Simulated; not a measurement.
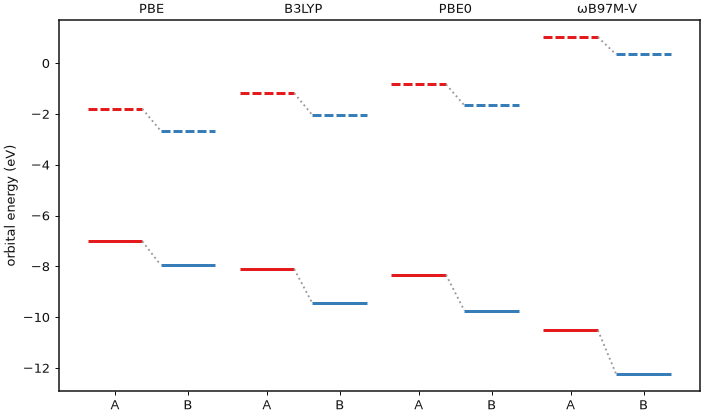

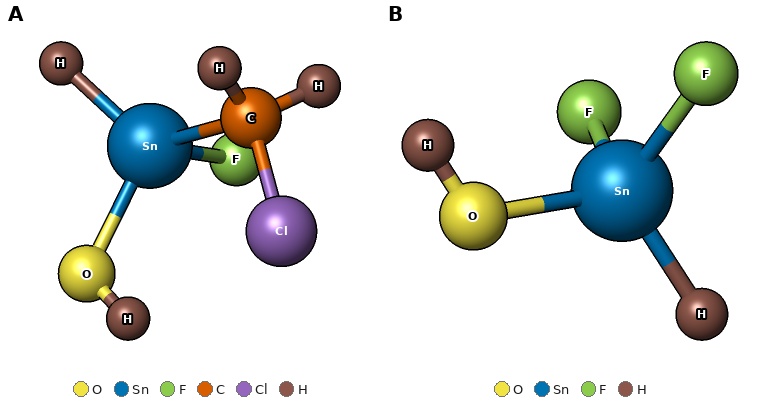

One change: A, CH₄ClFOSn (SMILES [OH][Sn@H]([F])[CH2]Cl), becomes B, SnH₂OF₂ (SMILES [OH][SnH]([F])[F]). CH₂Cl (bound through C) on Sn is replaced by F. HOMO (solid) and LUMO (dashed) computed in def2-TZVPP at PBE0-D4/def2-TZVP geometries, both minima by their frequencies, gas phase. Empty levels above zero depend strongly on the basis.

**What does the change do to HOMO and LUMO?**

PBE: the HOMO falls by 0.93 eV, the LUMO falls by 0.85 eV, and the separation goes from 5.21 to 5.29 eV. B3LYP: the HOMO falls by 1.35 eV, the LUMO falls by 0.86 eV, and the separation goes from 6.93 to 7.41 eV. PBE0: the HOMO falls by 1.40 eV, the LUMO falls by 0.82 eV, and the separation goes from 7.50 to 8.08 eV. ωB97M-V: the HOMO falls by 1.73 eV, the LUMO falls by 0.68 eV, and the separation goes from 11.54 to 12.59 eV.

**Do the functionals agree on the effect?**

They agree on the direction for both levels; the HOMO shift lies between −1.73 and −0.93 eV and the LUMO shift between −0.86 and −0.68 eV, while the separations themselves differ by up to 7.3 eV between functionals.

Known limits of this run: core potentials past krypton; spin-orbit coupling is left out, and with Sn it can shift these values; one conformer of each flexible molecule.
